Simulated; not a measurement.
# SrO (SMILES [O][Sr]) at 6 levels

Wanted: a comparison of 6 runs (HF/STO-3G, BLYP/STO-3G, HSE06/STO-3G, UPBE/STO-3G, revPBE/STO-3G, MP2/STO-3G) of SrO. 

Program for the calculation: unnamed code.

8 further runs of the same task are left out: 8 that didn't finish.

### Step 1. The structure to begin with

SrO: 2 atoms, total charge 0, spin state singlet. SMILES: `[O][Sr]`. The Sr2–O1 distance was set to 4.006 Å, away from the relaxed value.

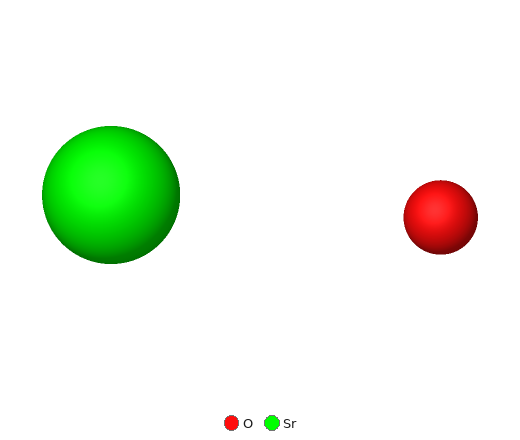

The structure, seen from a chosen angle (oxygen red, strontium green).

### Step 2. A single-point energy at HF/STO-3G (run 1)

Input file input.yaml:

```yaml
crystal:
  periodic: [false, false, false]
  atoms:
    - {symbol: O, position_ang: [0.000000, 0.000000, -2.003130]}
    - {symbol: Sr, position_ang: [0.000000, 0.000000, 2.003170]}
basis:
  gaussian:
    orbitals: STO-3G
hamiltonian:
  xc: hf
accuracy: high
```

Launch:

```console
$ dft run input.yaml --threads 1 --pin off --max-ram 2610MiB --events-out events.jsonl --progress --plain --runs-dir runs
```

What it wrote:

```text
Warning: RAYON_NUM_THREADS=1 ignored (pool sized by the plan → 1); use --threads N
Functional definition: HF
  name "HF"
  exchange = exact_x
  correlation = 0
351 factors; integrals over basis functions are off by at most 1.6e-7 eV
mean field evaluation 1: about -86303.5157 eV, gradient 1.6e1 eV
mean field evaluation 2: about -86303.5263 eV, gradient 1.6e1 eV
mean field evaluation 4: about -86121.4558 eV, gradient 3.3e1 eV
mean field evaluation 8: about -86329.1729 eV, gradient 2.7e1 eV
mean field evaluation 16: about -86335.7309 eV, gradient 1.5e-7 eV
mean field evaluation 32: about -86335.7013 eV, gradient 5.5e-1 eV
mean field evaluation 64: about -86322.9603 eV, gradient 4.0e0 eV
mean field evaluation 96: about -86335.7052 eV, gradient 1.3e-9 eV
mean field -86335.73088676 eV, -3172.7795896281 hartree, gradient 2.5e-8 eV, S^2 0.000000; 3 other end points of the search recorded, 0 dependent functions left out
reference -86335.73088676 eV, -3172.7795896281 hartree; 23, 23 occupied and 4, 4 virtual orbitals, 351 factors
Total energy: -86335.73088676 eV, -3172.7795896281 hartree
```

Wall time 0.36 s (1 thread of Arm Neoverse V1, shared host).

### Step 3. The energy at BLYP/STO-3G (run 2)

Input file input.yaml:

```yaml
crystal:
  periodic: [false, false, false]
  atoms:
    - symbol: O
      position_ang: [0.000000, 0.000000, -2.003130]
    - symbol: Sr
      position_ang: [0.000000, 0.000000, 2.003170]
basis:
  gaussian:
    orbitals: STO-3G
magnetization:
  spin_polarized: false
  initial_magnetization: 0
hamiltonian:
  xc: {name: BLYP}
accuracy: high
```

Launch:

```console
$ dft run input.yaml --threads 1 --pin off --max-ram 2610MiB --events-out events.jsonl --progress --plain --runs-dir runs
```

What it wrote:

```text
Warning: RAYON_NUM_THREADS=1 ignored (pool sized by the plan → 1); use --threads N
Functional definition: BLYP
  name "BLYP"
  parameter beta = 0.0042
  parameter a = 0.04918
  parameter b = 0.132
  parameter c = 0.2533
  parameter d = 0.349
  exchange = b88_x(beta = beta)
  correlation = lyp_c(a = a, b = b, c = c, d = d)
351 factors; integrals over basis functions are off by at most 1.6e-7 eV
mean field evaluation 1: about -86345.7726 eV, gradient 1.8e1 eV
mean field evaluation 2: about -85916.8098 eV, gradient 2.7e1 eV
mean field evaluation 4: about -86343.4504 eV, gradient 2.8e1 eV
mean field evaluation 8: about -86379.9306 eV, gradient 1.4e0 eV
mean field evaluation 16: about -86379.2386 eV, gradient 2.3e0 eV
mean field evaluation 32: about -86379.9762 eV, gradient 4.2e-2 eV
mean field -86379.97912102 eV, -3174.4056822447 hartree, gradient 3.5e-8 eV, S^2 0.000000; 4 other end points of the search recorded, 0 dependent functions left out
reference -86379.97915633 eV, -3174.4056835425 hartree; 23, 23 occupied and 4, 4 virtual orbitals, 351 factors
Total energy: -86379.97915633 eV, -3174.4056835425 hartree
```

It took 4.2 s on 1 thread of Arm Neoverse V1, shared host; peak memory 0.1 GiB.

Runs 3 to 5 aren't shown in full; the table further down has their settings and results.

### Step 4. A single-point energy at MP2/STO-3G (run 6)

Input file job.yaml:

```yaml
crystal:
  periodic: [false, false, false]
  atoms:
    - symbol: O
      position_ang: [0.000000, 0.000000, -2.003130]
    - symbol: Sr
      position_ang: [0.000000, 0.000000, 2.003170]
basis:
  gaussian: {orbitals: STO-3G}
accuracy: high
correlation: {method: mp2, frozen_orbitals: {O: 1, Sr: 14}}
```

Launch:

```console
$ dft run job.yaml --threads 1 --pin off --max-ram 2610MiB --events-out events.jsonl --progress --plain --runs-dir runs
```

What it wrote:

```text
Warning: RAYON_NUM_THREADS=1 ignored (pool sized by the plan → 1); use --threads N
[... 4 set-up lines as earlier in the session ...]
351 factors; integrals over basis functions are off by at most 1.6e-7 eV
mean field evaluation 1: about -86303.5157 eV, gradient 1.6e1 eV
mean field evaluation 2: about -86303.5263 eV, gradient 1.6e1 eV
mean field evaluation 4: about -86121.4558 eV, gradient 3.3e1 eV
mean field evaluation 8: about -86329.1729 eV, gradient 2.7e1 eV
mean field evaluation 16: about -86335.7309 eV, gradient 1.5e-7 eV
mean field evaluation 32: about -86335.7052 eV, gradient 2.4e-8 eV
mean field evaluation 64: about -86335.7174 eV, gradient 2.5e-1 eV
mean field evaluation 96: about -86323.2244 eV, gradient 5.1e0 eV
mean field evaluation 128: about -86335.7052 eV, gradient 1.4e-7 eV
mean field -86335.73088676 eV, -3172.7795896281 hartree, gradient 2.5e-8 eV, S^2 0.000000; 9 other end points of the search recorded, 0 dependent functions left out; unrestricted orbitals would lower it
unrestricted determinant -86338.29117692 eV, -3172.8736785561 hartree, S^2 1.0001
15 core orbitals not correlated: weight in the atoms' cores, before any rotation towards them, 1.000 or more for the frozen orbitals, at most 0.000 for the correlated occupied ones
reference -86335.73088676 eV, -3172.7795896281 hartree; 8, 8 occupied and 4, 4 virtual orbitals, 351 factors
second order -0.98912580 eV of doubles, -0.00000000 eV of singles
WARN: the method's energy lies above the unrestricted determinant's, so it is not that of the lowest state
Total energy: -86336.72001256 eV, -3172.8159393307 hartree
```

Wall time 0.95 s (1 thread of Arm Neoverse V1, shared host); peak memory 0.089 GiB.

### Step 5. Overview of the runs

```tsv
run	level	frozen core orbitals	energy (Eh)	wall time
1	HF/STO-3G	–	-3172.779590	0.36 s
2	BLYP/STO-3G	–	-3174.405684	4.2 s
3	HSE06/STO-3G	–	-3174.200496	2.6 s
4	UPBE/STO-3G	–	-3174.033682	21 s
5	revPBE/STO-3G	–	-3174.232437	3.3 s
6	MP2/STO-3G	15	-3172.815939	0.95 s
```

### Step 6. Summary of results

| quantity | value |
| --- | --- |
| run 6: total energy | -3172.81594 Eh |
| run 6: correlation energy (15 core orbitals frozen) | -36.3 mEh |

In words: Totals of different functionals can't be ranked against each other. In run 6 the log says that unrestricted orbitals would lower the reference, so the values rest on an unstable closed-shell determinant (other closed-shell runs at this shape may share the fault). In runs 1, 2, 3, 4, 5, 6 the basis is minimal, so the values are rough. In runs 1, 2, 3, 4, 5, 6 relativity is left out where basis or elements ask for it. Spin contamination of the reference: run 4 ⟨S²⟩ = 1.00. Where it is this large, the reference is a mixture of spin states, and values that rest on it are in doubt. All runs together took 32 s, the longest 21 s.
